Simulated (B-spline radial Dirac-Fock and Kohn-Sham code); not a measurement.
The astatine atom. Level of theory: Dirac partial waves in the static Dirac–Fock field with Furness–McCarthy exchange, no polarisation or absorption; calculated with a radial B-spline solver.

What should this plot look like? A map of the Sherman function for elastic electron scattering over angle and energy (one row an energy, not to scale).

The largest polarisation on this grid is S = −0.72 at 887 eV and 105°. At the highest energy, 116 keV, the extreme is −0.45 near 120°. The model is rough under about 200 eV.

The computed plot:

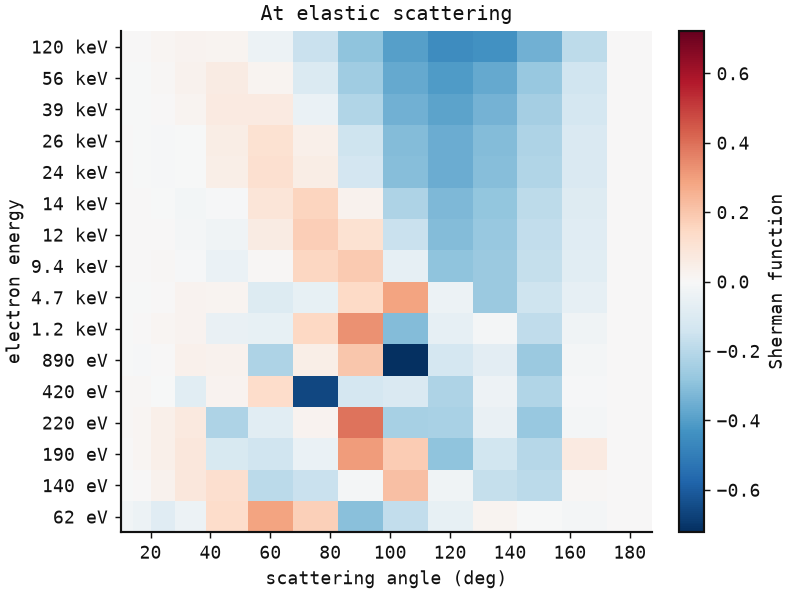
